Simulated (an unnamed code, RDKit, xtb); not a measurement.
# Isomers of C4H7FOSe, a sample narrowed down, part 2 of 2

A sample of isomers of C4H7FOSe is drawn. Aim: find which of them has the lowest free energy at 298.15 K, then its properties. The sample is small against all isomers, and the most stable one of this formula need not be in it.

xtb, the unnamed code and PySCF; isolated molecules.

**10. c347b at MP2/def2-TZVPP**

Contents of input.yaml:

```yaml
crystal:
  periodic: [false, false, false]
  atoms:
    - symbol: C
      position_ang: [1.058019, 0.185637, -1.885270]
    - symbol: C
      position_ang: [0.769480, 0.535915, -0.435368]
    - symbol: C
      position_ang: [1.773474, -1.053121, 0.989622]
    - symbol: C
      position_ang: [0.373321, -1.304557, 1.549121]
    - symbol: F
      position_ang: [2.073939, -2.033525, 0.043083]
    - symbol: O
      position_ang: [1.844982, 0.215015, 0.439085]
    - symbol: Se
      position_ang: [-0.852827, -0.455356, 0.265090]
    - symbol: H
      position_ang: [0.214339, 0.498965, -2.531938]
    - symbol: H
      position_ang: [1.972027, 0.717880, -2.222613]
    - symbol: H
      position_ang: [1.212297, -0.902994, -2.000778]
    - symbol: H
      position_ang: [0.580685, 1.620291, -0.307068]
    - symbol: H
      position_ang: [2.561605, -1.102997, 1.772463]
    - symbol: H
      position_ang: [0.265345, -0.833229, 2.544926]
    - symbol: H
      position_ang: [0.169669, -2.388852, 1.621818]
basis:
  gaussian: {orbitals: def2-TZVPP}
correlation: {method: mp2, frozen_orbitals: {F: 1, Se: 9, O: 1, H: 0, C: 1}}
```

Run with:

```sh
$ dft run input.yaml --threads 4 --pin off --max-ram 7830MiB --events-out events.jsonl --progress --plain --runs-dir runs
```

What it wrote:

```text
Warning: RAYON_NUM_THREADS=4 ignored (pool sized by the plan → 4); use --threads N
Functional definition: HF
  name "HF"
  exchange = exact_x
  correlation = 0
2056 factors; integrals over basis functions are off by at most 1.2e-3 eV
mean field evaluation 1: about -74277.4826 eV, gradient 4.0e1 eV
mean field evaluation 2: about -74277.8921 eV, gradient 4.0e1 eV
mean field evaluation 4: about -74281.9194 eV, gradient 5.2e0 eV
mean field evaluation 8: about -74282.0027 eV, gradient 3.1e-1 eV
mean field evaluation 16: about -74282.0032 eV, gradient 1.4e-6 eV
mean field -74282.00320878 eV, -2729.8132677726 hartree, gradient 1.4e-6 eV, S^2 0.000000; 0 other end points of the search recorded, 0 dependent functions left out
15 core orbitals not correlated: weight in the atoms' cores, before any rotation towards them, 1.000 or more for the frozen orbitals, at most 0.000 for the correlated occupied ones
reference -74282.00320878 eV, -2729.8132677726 hartree; 26, 26 occupied and 291, 291 virtual orbitals, 2056 factors
second order -39.00955952 eV of doubles, -0.00000000 eV of singles
Total energy: -74321.01276830 eV, -2731.2468426432 hartree
```

Wall time 8.4 s (4 threads of Arm Neoverse V2, shared host); peak memory 1.3 GiB.

**11. c696c at CCSD(T)/def2-SVP**

Contents of input.yaml:

```yaml
crystal:
  periodic: [false, false, false]
  atoms:
    - symbol: C
      position_ang: [0.117107, -2.207745, 2.068252]
    - symbol: C
      position_ang: [0.301646, -0.150016, -0.013063]
    - symbol: C
      position_ang: [0.867026, 0.323560, -1.336535]
    - symbol: C
      position_ang: [-1.212329, -0.070292, 0.102515]
    - symbol: F
      position_ang: [0.902273, 0.498871, 1.037130]
    - symbol: O
      position_ang: [-1.802521, 0.190719, 1.133656]
    - symbol: Se
      position_ang: [0.564894, -2.139194, 0.162746]
    - symbol: H
      position_ang: [-0.866601, -1.728196, 2.238035]
    - symbol: H
      position_ang: [0.075677, -3.277554, 2.344870]
    - symbol: H
      position_ang: [0.899734, -1.687852, 2.648211]
    - symbol: H
      position_ang: [1.953110, 0.118148, -1.386177]
    - symbol: H
      position_ang: [0.704525, 1.416328, -1.433899]
    - symbol: H
      position_ang: [0.367755, -0.184379, -2.184856]
    - symbol: H
      position_ang: [-1.743418, -0.332676, -0.861928]
basis:
  gaussian: {orbitals: def2-SVP}
magnetization: {spin_polarized: false, initial_magnetization: 0}
correlation: {method: ccsd_t, frozen_orbitals: {F: 1, Se: 9, O: 1, H: 0, C: 1}}
```

Run with:

```sh
$ dft run input.yaml --threads 4 --pin off --max-ram 7830MiB --events-out events.jsonl --progress --plain --runs-dir runs
```

What it wrote (excerpt; [...] marks lines left out):

```text
Warning: RAYON_NUM_THREADS=4 ignored (pool sized by the plan → 4); use --threads N
[... 2 set-up lines as earlier in the session ...]
[...]
1516 factors; integrals over basis functions are off by at most 1.2e-3 eV
[...]
mean field -74262.83918411 eV, -2729.1090028556 hartree, gradient 2.2e-6 eV, S^2 0.000000; 0 other end points of the search recorded, 0 dependent functions left out
15 core orbitals not correlated: weight in the atoms' cores, before any rotation towards them, 1.000 or more for the frozen orbitals, at most 0.000 for the correlated occupied ones
reference -74262.83918411 eV, -2729.1090028556 hartree; 26, 26 occupied and 110, 110 virtual orbitals, 1516 factors
second order -31.57417307 eV of doubles, -0.00000000 eV of singles
cycle   1  -31.79067756 eV  change   -2.2e-1 eV  update   1.4e-1
[...]
cycle  10  -32.83981539 eV  change    1.3e-5 eV  update   3.6e-5
perturbative correction -1.02247158 eV, -0.0375751375 hartree
Total energy: -74296.70147108 eV, -2730.3534189492 hartree
```

Run time: 42 s. Hardware: 4 threads of Arm Neoverse V2, shared host; peak memory 1.5 GiB.

**12. Putting it together**

Energies in kcal/mol from c347b; G adds the thermal terms to the CCSD(T)/def2-SVP + MP2/def2-TZVPP - MP2/def2-SVP energy. The columns left of the relaxed level are at the tight-binding geometries.

```
label                   SMILES     spin  GFN2-xTB  HF/STO-3G  r2SCAN-D4/def2-SVP  PBE-D3(BJ)/def2-SVP  HF/def2-SVP  MP2/def2-SVP  CCSD(T)/def2-SVP + MP2/def2-TZVPP - MP2/def2-SVP     G  share at equilibrium     T1
c347b  C[C@@H]1O[C@H](F)C[Se]1  singlet       0.0        0.0                 0.0                  0.0          0.0           0.0                                               0.0   0.0               100.0 %  0.010
c696c       C[Se][C@](C)(F)C=O  singlet      25.0       41.2                10.0                  8.2         11.1           8.3                                               9.5   5.3               < 0.1 %  0.012
c575a        FC[C@@H]1OCC[Se]1  singlet       8.5        9.5                12.6                 12.3         11.3          12.6                                              10.4  10.0               < 0.1 %  0.010
```

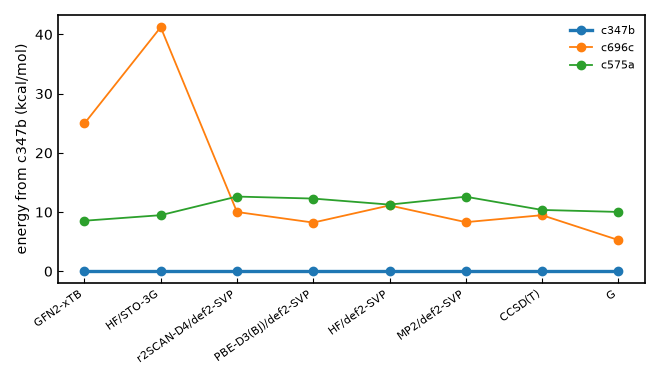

The finalists at each level, measured from c347b.

Lowest found: c347b, `C[C@@H]1O[C@H](F)C[Se]1`, a singlet. Bond lengths: C1–C2 1.519 Å, C3–C4 1.529 Å, C3–F5 1.395 Å, C2–O6 1.423 Å, C3–O6 1.384 Å, C2–Se7 2.026 Å, C4–Se7 1.968 Å, C1–H8 1.108 Å, C1–H9 1.110 Å, C1–H10 1.106 Å, C2–H11 1.108 Å, C3–H12 1.112 Å, C4–H13 1.107 Å, C4–H14 1.106 Å. Some angles: C1–C2–O6 113.0°, C1–C2–Se7 111.7°, O6–C2–Se7 106.4°, C3–C4–Se7 105.1°, C4–C3–F5 109.3°, C4–C3–O6 110.1°, F5–C3–O6 111.3°, C2–O6–C3 114.3°, C2–Se7–C4 86.4°, C1–C2–H11 111.6°.

```xyz
14

C     1.0580    0.1856   -1.8853
C     0.7695    0.5359   -0.4354
C     1.7735   -1.0531    0.9896
C     0.3733   -1.3046    1.5491
F     2.0739   -2.0335    0.0431
O     1.8450    0.2150    0.4391
Se   -0.8528   -0.4554    0.2651
H     0.2143    0.4990   -2.5319
H     1.9720    0.7179   -2.2226
H     1.2123   -0.9030   -2.0008
H     0.5807    1.6203   -0.3071
H     2.5616   -1.1030    1.7725
H     0.2653   -0.8332    2.5449
H     0.1697   -2.3889    1.6218
```

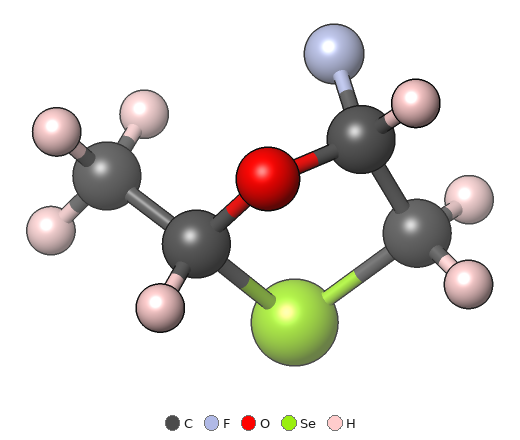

The lowest structure found, seen from a chosen angle (carbon dark grey, fluorine light blue, oxygen red, selenium green, hydrogen pink).

**13. Results**

What follows sums up all 2 parts.

| quantity | value |
| --- | --- |
| lowest structure found | C[C@@H]1O[C@H](F)C[Se]1, singlet |
| next finalist | C[Se][C@](C)(F)C=O, singlet, 5.3 kcal/mol higher in G |
| share at equilibrium, among the finalists | 100.0 % |
| funnel | 42 starts, 41 minima at GFN2-xTB, 15 screening runs, 4 relaxed, 3 ranked |

**Reading.** The lowest structure found is `C[C@@H]1O[C@H](F)C[Se]1`. Among the finalists first place is clear (5.3 kcal/mol); structures outside the list aren't covered. GFN2-xTB, HF/STO-3G, r2SCAN-D4/def2-SVP, PBE-D3(BJ)/def2-SVP, HF/def2-SVP and MP2/def2-SVP already put its bonding pattern lowest among the structures in one piece. 5 minima inside the window were never screened. The search is not exhaustive (a finite list of starts, one conformer a finalist), so a lower isomer can't be ruled out. Only 14 drawn patterns were tried, so whole families of isomers are missing, and the result ranks this sample alone.
